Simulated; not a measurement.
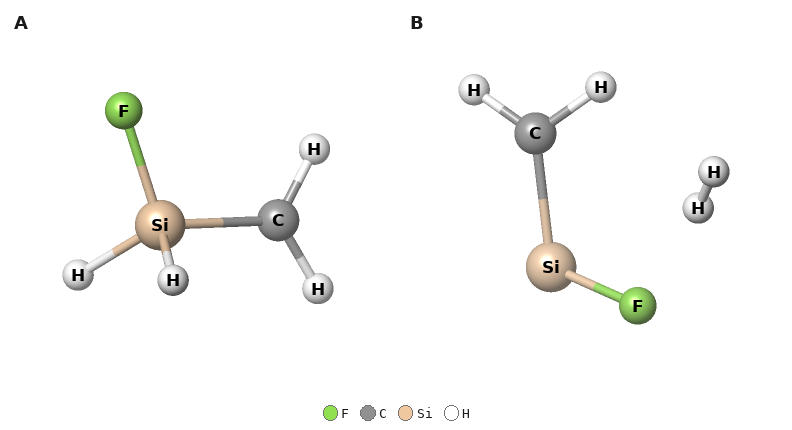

2 stationary structures of one formula. State: neutral, doublet. Geometries: PBE-D4/def2-SVP. Electronic energies: PBE-D4/def2-SVP, without zero-point energy. No frequency run is at hand to confirm each as a minimum. Each is one conformer, not always the lowest.

> Which is lowest in energy, and by how much?

A is lowest; B lies 175.2 kJ/mol above it (C1).

Of two timed runs behind this (inputs of 7 atoms), the shorter took 68 s of wall time and the longer 1.8 min, on 2 threads of Arm Neoverse V1. The hosts were shared with other jobs. The program was a development build.
